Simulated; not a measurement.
# CO on GdB2 (101), part 3 of 3

The task, for GdB2: cut and relax a (101) slab, then compare the adsorption sites of CO.

DFT PBE+U, scalar-relativistic, plane waves, PAW. The steps go on from the part before.

## (7) CO at the hollow (nearest Gd) site

input.yaml reads:

```yaml
crystal:
  lattice:
    - [3.3085616468, 0.0, 0.0]
    - [-1.6542808234, 4.8867884965, 0.0]
    - [0.0, 0.0, 27.8869570758]
  atoms:
    - { symbol: B, position: [0.3932456354, 0.7864912707, 0.3048019895] }
    - { symbol: Gd, position: [0.6718947624, 0.3437895248, 0.318673989], spin: 7.75 }
    - { symbol: B, position: [0.9505438895, 0.901087779, 0.3325459885] }
    - { symbol: B, position: [0.0651403978, 0.1302807955, 0.3880339864] }
    - { symbol: Gd, position: [0.3437895248, 0.6875790497, 0.4019059859], spin: 7.73 }
    - { symbol: B, position: [0.6224386519, 0.2448773038, 0.4157779853] }
    - { symbol: B, position: [0.7339040424, 0.4679498618, 0.4723178546] }
    - { symbol: Gd, position: [0.0162712913, 0.0327549137, 0.4824098027], spin: 7.64 }
    - { symbol: B, position: [0.2863566846, 0.5725042575, 0.4988188638] }
    - { symbol: B, position: [0.4122154586, 0.8243534215, 0.5533151692] }
    - { symbol: Gd, position: [0.6912915099, 0.3821892698, 0.5720149755], spin: 7.74 }
    - { symbol: B, position: [0.9647414626, 0.9297440662, 0.5696575136] }
    - { symbol: C, position: [0.6894161437, 0.0454289192, 0.6494705399] }
    - { symbol: O, position: [0.6894161437, 0.0454289192, 0.6907084561] }
basis:
  ecutwfc: 420
kpoints:
  mp_grid: { grid: [9, 6, 1] }
hamiltonian:
  xc: pbe
  hubbard: { sites: [{ species: Gd, l: f, u_eff: 6.0 }] }
scf:
  occupations: { method: gaussian, width: 0.1 }
  lower_state_search: "off"
output:
  forces: true
  eigenvalues: true
  populations: true
  write_density: true
  write_potential: true
  elf: true
  volumetric_format: npy
magnetization:
  spin_polarized: true
relax:
  adjacent_minimum: "off"
  f_tol: 0.03
  max_steps: 70
  constraints: [{ sites: [0, 1, 2, 3, 4, 5] }]
efield:
  axis: 3
  dipole_correction: true
  ramp_width: 0.04
```

On the command line:

```sh
$ dft run input.yaml --threads 4 --pin off --max-ram 10240MiB --backend cpu --events-out ev --progress --plain --runs-dir out
```

Log:

```text
Warning: RAYON_NUM_THREADS=4 ignored (pool sized by the plan → 4); use --threads N
B: projections on atomic orbitals take those of the free atom [He] 2s2 2p1, of charge +0.00 (hamiltonian.pseudopotentials.projection_atoms); the dataset's partial waves leave at most 3.0e-9 of an orbital's norm unspanned inside its sphere
Gd: projections on atomic orbitals take those of the free atom [Kr 4d10] 4f7 5s2 5p6 5d1 6s2, of charge +0.00 (hamiltonian.pseudopotentials.projection_atoms); the dataset's partial waves leave at most 2.5e-4 of an orbital's norm unspanned inside its sphere
C: projections on atomic orbitals take those of the free atom [He] 2s2 2p2, of charge +0.00 (hamiltonian.pseudopotentials.projection_atoms); the dataset's partial waves leave at most 3.7e-9 of an orbital's norm unspanned inside its sphere
O: projections on atomic orbitals take those of the free atom [He] 2s2 2p4, of charge +0.00 (hamiltonian.pseudopotentials.projection_atoms); the dataset's partial waves leave at most 1.9e-8 of an orbital's norm unspanned inside its sphere
Engine: dft, x86_64-unknown-linux-gnu
Pseudopotentials: kind: paw
Pseudopotential: B, paw, valence charge 3, recommended cutoff 420 eV (normal), B.paw
Pseudopotential: Gd, paw, valence charge 18, recommended cutoff 420 eV (normal), Gd.paw
Pseudopotential: C, paw, valence charge 4, recommended cutoff 420 eV (normal), C.paw
Pseudopotential: O, paw, valence charge 6, recommended cutoff 420 eV (normal), O.paw
Functional definition: PBE
  parameter kappa = 0.804
  parameter beta = 0.06672455060314922
  exchange = pbe_x(kappa = kappa, mu = beta*pi^2/3)
  correlation = pbe_c(beta = beta)
Crystal: 14 atoms, lattice volume = 450.883 Å³
Basis set: ecut = 420 eV, 8849 PW (Γ), exchange–correlation on 48×72×384 points (8 copies of the dense FFT grid, shifted against one another)
Bands: 83, of which v1, the nominal top of the filled ones, is band 53 counted from 1 (52 counted from 0)
Symmetry: 1 space group operations
k-points: 28 of 54 (time reversal used)
Non-local potential: B, projectors of the file, l = 0: 2, l = 1: 2, l = 2: 1
Non-local potential: Gd, projectors of the file, l = 0: 3, l = 1: 2, l = 2: 2, l = 3: 3
Non-local potential: C, projectors of the file, l = 0: 2, l = 1: 2, l = 2: 1
Non-local potential: O, projectors of the file, l = 0: 2, l = 1: 2, l = 2: 1
PAW form: soft (Blöchl's): semilocal exchange-correlation on the pseudo side does not see the compensation charge
PAW one-centre angular grid: B, 110 points (default); XC on 64 Gauss nodes
PAW one-centre angular grid: Gd, 590 points (default); XC on 64 Gauss nodes
PAW one-centre angular grid: C, 110 points (default); XC on 64 Gauss nodes
PAW one-centre angular grid: O, 110 points (default); XC on 64 Gauss nodes
Initial density: superposition of atomic densities (neutral atoms: chi_scale 0, normalization atom)
Starting moments: Σ|m| = 30.86 μB on 4 of 14 sites
Initial wavefunctions: pseudopotential atomic-orbital guess
Functional: x = pbe(κ = 0.804, μ = 0.2195149727645171), c = pbe(β = 0.06672455060314922)
SCF iter   1: F=—  HF=-39394.192642 eV  |F-HF|=—  |Δ(HF+E_count)|=         —  Δρ=1.53e-1 (↑1.15e-1 ↓1.53e-1)  dr2=5.51e1  dr2_m=7.14e1  M=29.380 μB ∫|m|=29.864 μB  β_m=1.00  ethr=3.10e-3  p=-0.000 e·Å  D=-1.34e-7 V/Å  ΔV_dip=0.00 eV  dr2_dipole=5.14e-1  V_vac-E_F(+/−)=8.58/8.58 eV  ⟨swp⟩=7.5  Hψ=24457  notcnv=0  defer=28
efield: sawtooth ramp at fractional position 0.9778 (placed from the atoms, in the widest stretch of the axis that holds none; the zero of the levels goes with the place), width 0.0400; the density the first Hamiltonian is built on has a dipole p = -0.000 e·Å; the dipole correction subtracts the counter field D = -1.34e-7 V/Å, which shifts the + side's vacuum level by +0.00 eV against the − side's; the planar-averaged density in the ramp window peaks in size at 6.7e-7 e/Å³
[... 37 lines left out ...]
Free energy (F): -39394.766353 eV
Harris-Foulkes:  -39394.766353 eV  (|F-HF|=5.40e-9)
Internal energy: -39394.738770 eV  (E = F + TS)
E sigma→0 (E₀):  -39394.752562 eV
Entropy (-TS):   -0.027583 eV (-1.970 meV/atom)
Fermi energy:    2.460071 eV
Dipole field:    D = -0.020734 V/Å  (p = -0.051663 e·Å, saw-weighted, corrected)
Work function:   Φ+ = 4.5447 eV   Φ− = 3.9665 eV
Levels:          The Fermi level and band energies are counted from a zero that moves with the ramp; work functions are not
--- Per-component energies (eV) ---
  E_band       = -1020.665903
  E_kinetic    = 2256.237170
  E_local      = -117940.589223  (includes V_loc(G=0)·N_el)
  E_nonlocal   = 1301.687382
  E_hartree    = 57690.854005
  E_xc         = -1313.103913
  E_vxc        = -1471.693469  (∫ρ·V_xc dr)
  E_hubbard    = 0.424720  (on-site DFT+U / exact-exchange correction)
  E_vhub       = -83.331442  (the Hubbard potential's part of the band-sum identity)
  E_paw        = -26670.630666  (= ΣΔE_a)
  E_vpaw       = -462.721631  (= ΣTr[D̂ρ^β])
  E_aug_tail   = 0.002422  (compensation charges beyond the density's cutoff)
  E_efield     = 0.000536  (sawtooth field / dipole correction)
  E_vefield    = -1.961135  (∫n·V_field dr)
  E_ewald      = 45280.378797
  E_smearing   = -0.027583  (= −TS)
  E_closure    = 0.000000  (closes the sum)
  Σ components = -39394.766353   (vs F -39394.766353, Δ=0.00e0)
--- Forces (eV/Å), atoms counted from 1 ---
  atom   1  B      0.00502169     0.48725033     2.80323140
  atom   2  Gd    -0.00192594    -0.47617110    -1.36437547
  atom   3  B     -0.00211133    -0.47657303    -0.92627167
  atom   4  B     -0.00071669     0.52373363    -0.18316781
  atom   5  Gd     0.00039989    -0.13787767    -0.06248709
  atom   6  B      0.00484690     0.08194829    -0.26470828
  atom   7  B      0.00222393     0.00368655     0.00676096
  atom   8  Gd    -0.00135605    -0.00339537    -0.01607412
  atom   9  B     -0.00062798    -0.00593261    -0.00550124
  atom  10  B     -0.00910632     0.00681888     0.00788750
  atom  11  Gd     0.00020345     0.00302021     0.00636691
  atom  12  B      0.00455104    -0.00968280     0.01045973
  atom  13  C     -0.00111755    -0.00758501     0.00324074
  atom  14  O     -0.00023950     0.01075868    -0.01536536
  max |Σ_I F_I| component: 4.55e-5 eV/Å
--- Band table (eV; the first three rows and the last of 56) ---
[... 4 lines left out ...]
Occupation matrices written to <dir>
--- Relaxed structure (11 steps of the walk, 11 accepted, 0 SCFs on fresh bases) ---
  F+E_penalty+E_count = -39394.76635337 eV   max|allowed force component| = 1.607e-2 eV/Å
  atoms:
    - { symbol: B, position: [0.39324563540000007, 0.7864912707000001, 0.3048019894999999] }
    - { symbol: Gd, position: [0.6718947624, 0.3437895248000001, 0.318673989] }
    - { symbol: B, position: [0.9505438895, 0.9010877790000001, 0.3325459885] }
    - { symbol: B, position: [0.06514039780000001, 0.13028079550000002, 0.3880339864] }
    - { symbol: Gd, position: [0.3437895248, 0.6875790497000001, 0.4019059859] }
    - { symbol: B, position: [0.6224386519, 0.2448773038, 0.4157779853] }
    - { symbol: B, position: [0.7343705394330382, 0.4686330869611712, 0.4720648603535654] }
    - { symbol: Gd, position: [0.017122300892962992, 0.034037285714566615, 0.48247460702370926] }
    - { symbol: B, position: [0.2861568175365965, 0.5717975639317003, 0.4990134620040878] }
    - { symbol: B, position: [0.40747636019474187, 0.8137215491834902, 0.553176284193248] }
    - { symbol: Gd, position: [0.6848460890635522, 0.3684357951383897, 0.5746026580267884] }
    - { symbol: B, position: [0.9574451757980501, 0.9152088185373011, 0.5695897240541149] }
    - { symbol: C, position: [0.5612023706803723, 0.12047437611289566, 0.655320460231885] }
    - { symbol: O, position: [0.5015044223879858, 0.00045257358895332584, 0.6907126713825511] }
--- Löwdin populations: 14 sites ---
  site symbol       q [e]    m [muB]
     0      B      3.2933     0.0765
     1     Gd     17.2981     7.2931
     2      B      3.3288    -0.0330
     3      B      3.2870    -0.0071
     4     Gd     17.4355     7.2513
     5      B      3.2945    -0.0197
     6      B      3.2942    -0.0174
     7     Gd     17.4510     7.2224
     8      B      3.2602    -0.0275
     9      B      3.3165    -0.0092
    10     Gd     17.3543     7.3172
    11      B      3.2612    -0.0005
    12      C      3.7694     0.0050
    13      O      6.1044     0.0126
  spilling = 0.002374 (of n_electrons = 106.000000)
```

It took 5.6 min on 4 threads of AMD EPYC 9R45 (Zen 5), shared host; peak memory 2.6 GiB.

The steps of the relaxation:

| step | E - E(step 1) (eV/cell) | largest force component (eV/Å) |
| --- | --- | --- |
| 1 | 0.0000 | 1.5133 |
| 2 | -0.3217 | 3.3699 |
| 3 | -0.3703 | 4.3112 |
| 4 | -0.5227 | 0.3695 |
| 5 | -0.5323 | 0.3412 |
| 6 | -0.5385 | 0.3505 |
| 7 | -0.5424 | 0.0471 |
| 8 | -0.5424 | 0.0508 |
| 9 | -0.5437 | 0.0267 |
| 10 | -0.5447 | 0.0284 |
| 11 | -0.5450 | 0.0161 |

Step 1 is the start.

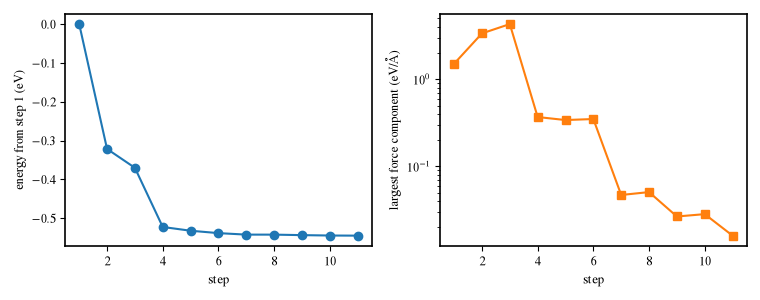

Energy and largest force along the relaxation.

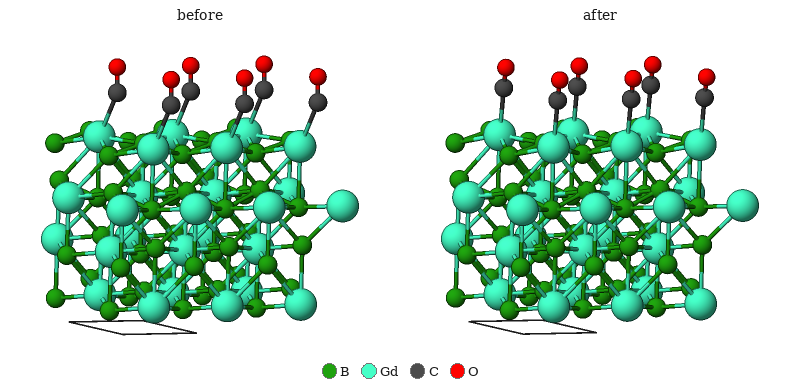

The structure before (left) and after (right) the relaxation, drawn at the same scale.

This gives work function 4.54 eV (top face), 3.97 eV (bottom face); dipole along +c -0.052 e·Å per cell.

By site:

```
atom  moment in the atom's sphere (μB)  Löwdin electrons
  B1                              0.02              3.29
 Gd2                              7.05             17.30
  B3                             -0.02              3.33
  B4                             -0.01              3.29
 Gd5                              7.04             17.44
  B6                             -0.02              3.29
  B7                             -0.02              3.29
 Gd8                              6.96             17.45
  B9                             -0.02              3.26
 B10                             -0.01              3.32
Gd11                              7.01             17.35
 B12                             -0.01              3.26
 C13                              0.00              3.77
 O14                              0.01              6.10
```

The Löwdin counts miss 0.25 of the 106 electrons, which the atomic orbitals do not span, so they are no charges.

Axes a, b and c in the maps are those of this run's conventional cell (a, b, c = 9.774, 3.309, 27.887 Å).

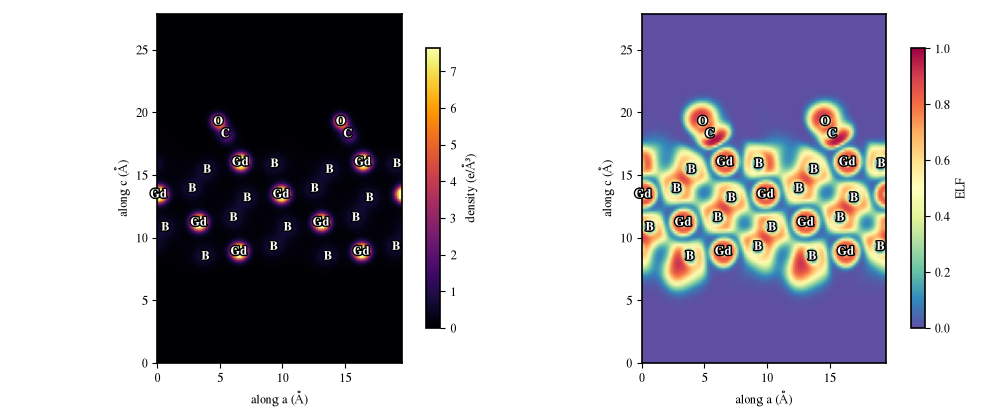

Density (left) and ELF (right) in a lattice plane of the grid's cell (edges 9.77 and 27.89 Å, at 0.000 of the third edge), which holds B and Gd and C and O. Only atoms in the plane are labelled; the density scale stops at 7.63 e/Å³. Both are smooth fields of the valence electrons: close to the nuclei they are not physical.

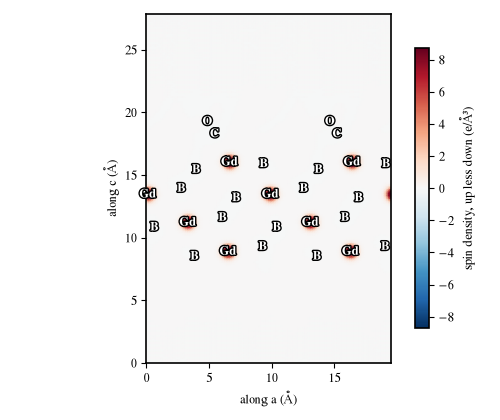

Spin density in a lattice plane of the grid's cell (edges 9.77 and 27.89 Å, at 0.000 of the third edge), which holds B and Gd and C and O.

Outside the cores ELF peaks at 0.97 in the shell around C, 0.7 Å from C; 0.91 beside B, off the lines to its neighbours, 1.1 Å from B; 0.91 on the B–B line, 0.9 Å from B.

## (8) Adsorption of CO: the sites compared

No run of the free adsorbate is at hand at this level, so energies count from the lowest end. Places are fractions of a and b; there is one adsorbate per 16.2 Å². Heights count from the highest slab atom, and bonded means within 1.25 times the sum of covalent radii.

| start | ends at | energy over the lowest (eV) | height (Å) | shortest contact (Å) | Δφ, top (eV) | Δ dipole (e·Å) | moment (μB) | in one piece |
| --- | --- | --- | --- | --- | --- | --- | --- | --- |
| top (Gd) at (0.69, 0.38) | (0.56, 0.12), 1 bonded | 0.00 | 2.25 | C–Gd 2.55 | +1.50 | -0.137 | 29.06 | yes |
| hollow (nearest Gd) at (0.69, 0.05) | (0.56, 0.12), 1 bonded | 0.00 | 2.25 | C–Gd 2.56 | +1.49 | -0.136 | 29.06 | yes |

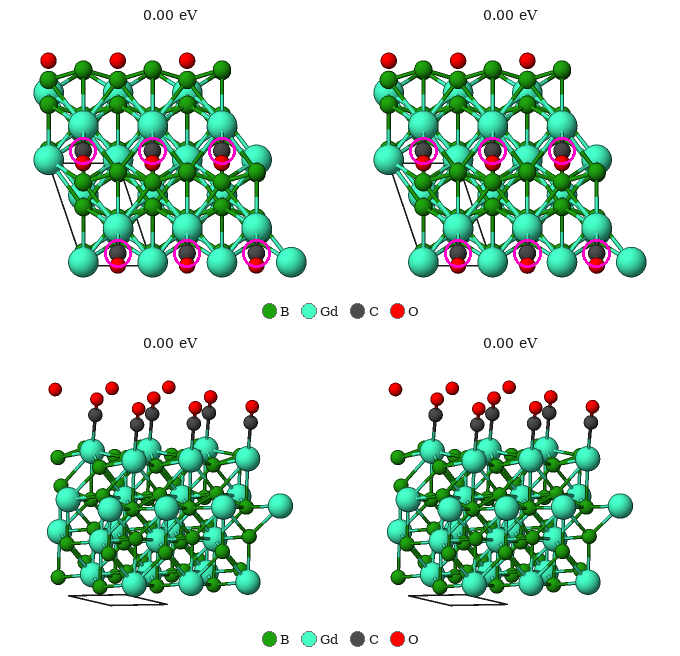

The relaxed ends in the table's order, from above (the anchoring atom ringed) and from the side. 3×2 surface cells are drawn, with atoms on the cell's edges repeated; the outline under the slab is one cell, and the vacuum is left out.

## (9) What came out

What follows sums up all 3 parts.

| quantity | value |
| --- | --- |
| clean slab: work function | 3.05 eV (top face), 4.00 eV (bottom face) |
| clean slab: dipole along +c | 0.084 e·Å per cell |
| CO: lowest end | from the top (Gd) start, 1 bonded, 2.25 Å high |

What this shows: On the way to the lowest end the anchoring atom slid 1.3 Å from where it was put. It raises the work function by 1.50 eV, as a dipole layer with its negative end outwards does. A start on a symmetric site keeps its symmetry, so an end may be a saddle point and not a minimum. Other magnetic orders or occupations could lie lower; they were not searched in full. The runs treat Gd without spin-orbit coupling.
